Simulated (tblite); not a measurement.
# CuNH3F (SMILES [NH3]->[Cu][F]) at IPEA1-xTB

Aim: a structure relaxation of CuNH3F. Input form: a Python script.

The results are computed with tblite 0.8.0.

6 further runs of the same task are left out: 1 that didn't finish, 5 set aside as unsound or not needed.

## 1. The structure to begin with

CuNH3F has 6 atoms, charge 0, and is taken as a singlet. As SMILES, `[NH3]->[Cu][F]`. The shape comes from GFN2-xTB, which is rough for such elements, and wasn't checked as a minimum. The run starts from this shape.

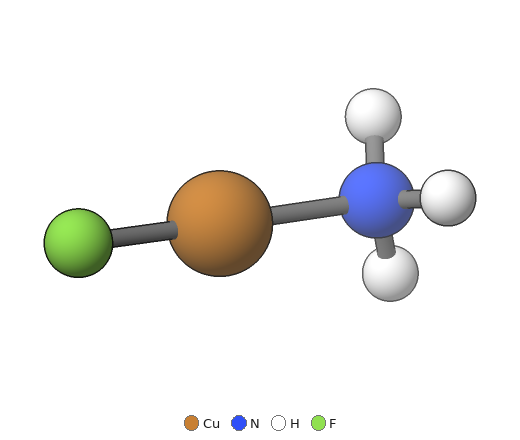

Viewed from a chosen angle; copper orange, nitrogen blue, hydrogen white, fluorine green.

## 2. A structure relaxation at IPEA1-xTB

Input file xtb_job.py:

```python
# IPEA1-xTB geometry optimisation
import json
import numpy as np
from tblite.interface import Calculator
from tblite.interface import symbols_to_numbers
from scipy.optimize import minimize

geometry = """
Cu    -0.013280     0.006460    -1.144820
N      0.001200    -0.001310     0.749820
H     -0.406220     0.864570     1.090040
H      0.964500    -0.078860     1.063600
H     -0.539400    -0.794880     1.082210
F     -0.006800     0.004020    -2.840840
"""
lines = [l.split() for l in geometry.strip().splitlines()]
symbols = [l[0] for l in lines]
numbers = np.array(symbols_to_numbers(symbols))
positions = np.array([l[1:4] for l in lines], float) / 0.529177210903

calculator = Calculator("IPEA1-xTB", numbers, positions, charge=0, uhf=0)
calculator.set("verbosity", 0)
calculator.set("accuracy", 0.01)
last, frames, energies, grads = [None], [], [], []

def fun(x):
    calculator.update(x.reshape(-1, 3))
    last[0] = calculator.singlepoint(last[0])
    return float(last[0].get('energy')), last[0].get('gradient').ravel()

def show(x):
    e, g = fun(x)
    frames.append(x.reshape(-1, 3).tolist())
    energies.append(e)
    grads.append(g.reshape(-1, 3).tolist())
    print(f"{len(energies) - 1:4d} {e:16.9f} {np.abs(g).max():12.3e} {np.linalg.norm(g):12.3e}")

print("step      energy/Eh       max grad     grad norm")
show(positions.ravel())
opt = minimize(fun, positions.ravel(), jac=True, method="BFGS", callback=show, options={"gtol": 3e-05, "maxiter": 500})
print("converged:", opt.success, "-", opt.message)
fun(opt.x)
res = last[0]
final = opt.x.reshape(-1, 3)
print("final geometry (angstrom)")
for s, p in zip(symbols, final * 0.529177210903):
    print(f"{s:<2} {p[0]:12.6f} {p[1]:12.6f} {p[2]:12.6f}")
print(f"total energy: {res.get('energy') * 2625.4996:.8f} kJ/mol")
eps = np.atleast_2d(res.get("orbital-energies")) * 27.211386
occ = np.atleast_2d(res.get("orbital-occupations"))
filled = occ.sum(axis=0) if eps.shape[0] == 1 else occ[0]
homo = np.nonzero(filled > 0.5)[0].max()
print(f"HOMO {eps[0, homo]:.4f} eV")
if homo + 1 < eps.shape[1]:
    print(f"LUMO {eps[0, homo + 1]:.4f} eV, gap {eps[0, homo + 1] - eps[0, homo]:.4f} eV")
mu = res.get("dipole") * 2.541746
print(f"Dipole moment: {np.linalg.norm(mu):.4f} D, components " + " ".join(f"{c:.4f}" for c in mu))
q = res.get("charges")
print("Charges:", " ".join(f"{s}{i + 1}={c:+.4f}" for i, (s, c) in enumerate(zip(symbols, q))))
out = {k: np.asarray(res.get(k)).tolist() for k in ("energy", "gradient", "charges", "dipole", "orbital-energies", "orbital-occupations")}
out.update(symbols=symbols, positions=(positions * 0.529177210903).tolist(), final=final.tolist(), frames=frames, step_energies=energies, grads=grads, success=bool(opt.success))
json.dump(out, open("results.json", "w"))
```

Launch:

```sh
$ python xtb_job.py
```

Output:

```text
step      energy/Eh       max grad     grad norm
   0    -15.437979073    3.777e-02    4.901e-02
   1    -15.440019412    2.699e-02    3.669e-02
   2    -15.443106581    2.013e-02    2.931e-02
   3    -15.445501419    2.731e-02    3.169e-02
   4    -15.446727398    2.241e-02    2.678e-02
   5    -15.447606486    1.105e-02    1.574e-02
   6    -15.447938366    3.564e-03    7.037e-03
   7    -15.448007720    2.116e-03    4.413e-03
   8    -15.448030438    2.127e-03    3.329e-03
   9    -15.448047496    1.184e-03    1.762e-03
  10    -15.448052010    3.196e-04    6.646e-04
  11    -15.448052680    1.475e-04    2.812e-04
  12    -15.448052782    1.457e-04    2.626e-04
  13    -15.448052953    1.401e-04    2.965e-04
  14    -15.448053251    1.453e-04    3.721e-04
  15    -15.448053766    2.225e-04    4.673e-04
  16    -15.448054596    2.919e-04    5.453e-04
  17    -15.448055526    2.877e-04    4.875e-04
  18    -15.448055865    1.881e-04    3.056e-04
  19    -15.448056026    5.763e-05    1.280e-04
  20    -15.448056051    5.727e-05    1.026e-04
  21    -15.448056070    4.376e-05    8.518e-05
  22    -15.448056089    2.496e-05    6.291e-05
converged: True - Optimization terminated successfully.
final geometry (angstrom)
Cu    -0.006187     0.002875    -1.234476
N      0.003596    -0.001746     0.753856
H     -0.393413     0.836428     1.177918
H      0.932495    -0.076736     1.167982
H     -0.521331    -0.768434     1.174112
F     -0.015160     0.007613    -3.039382
total energy: -40558.86508124 kJ/mol
HOMO -10.7175 eV
LUMO -7.6680 eV, gap 3.0494 eV
Dipole moment: 9.2599 D, components 0.0476 -0.0242 9.2598
Charges: Cu1=+0.2390 N2=-0.2935 H3=+0.1626 H4=+0.1626 H5=+0.1626 F6=-0.4333
```

Run time: 1.3 s. Hardware: 1 thread of Intel Xeon at 2.50GHz (Skylake/Cascade Lake), shared host.

Step by step:

```
step  energy from the first frame kept (eV)  largest force (eV/Å)
   0                                 0.0000                1.9420
   1                                -0.0555                1.3877
   2                                -0.1395                1.0354
   3                                -0.2047                1.4044
   4                                -0.2381                1.1522
   5                                -0.2620                0.5683
   6                                -0.2710                0.1847
   7                                -0.2729                0.1090
   8                                -0.2735                0.1096
   9                                -0.2740                0.0612
  10                                -0.2741                0.0176
  11                                -0.2741                0.0085
  12                                -0.2741                0.0075
  13                                -0.2741                0.0080
  14                                -0.2741                0.0098
  15                                -0.2741                0.0136
  16                                -0.2742                0.0170
  17                                -0.2742                0.0163
  18                                -0.2742                0.0106
  19                                -0.2742                0.0036
  20                                -0.2742                0.0031
  21                                -0.2742                0.0027
  22                                -0.2742                0.0018
```

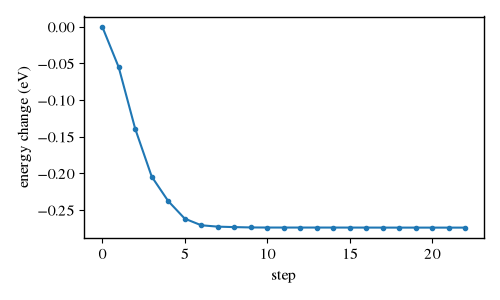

Energy along the run.

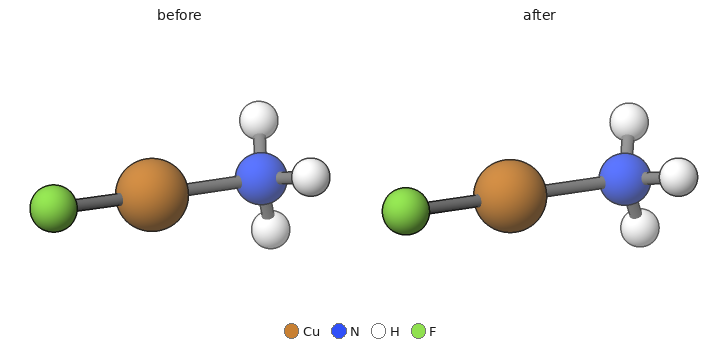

Before and after, at one scale.

After the run. Bond lengths: Cu1–N2 1.988 Å, Cu1–F6 1.805 Å, N2–H3 1.020 Å, N2–H4 1.020 Å, N2–H5 1.020 Å. Angles: N2–Cu1–F6 180.0°, Cu1–N2–H3 114.3°, Cu1–N2–H4 114.3°, Cu1–N2–H5 114.3°, H3–N2–H4 104.3°, H3–N2–H5 104.3°, H4–N2–H5 104.3°.

## 3. What came out

Level: IPEA1-xTB.

| quantity | value |
| --- | --- |
| total energy at the end | -15.44806 Eh |
| dipole moment | 9.26 D |
| HOMO energy | -10.72 eV |
| LUMO energy | -7.67 eV |
| HOMO–LUMO gap | 3.05 eV |

At the final geometry: Bond lengths: Cu1–N2 1.988 Å, Cu1–F6 1.805 Å, N2–H3 1.020 Å, N2–H4 1.020 Å, N2–H5 1.020 Å. Angles: N2–Cu1–F6 180.0°, Cu1–N2–H3 114.3°, Cu1–N2–H4 114.3°, Cu1–N2–H5 114.3°, H3–N2–H4 104.3°, H3–N2–H5 104.3°, H4–N2–H5 104.3°. The optimisation took 22 steps and changed the energy by -0.274 eV. Mulliken charges run from -0.43 on F6 to +0.24 on Cu1.
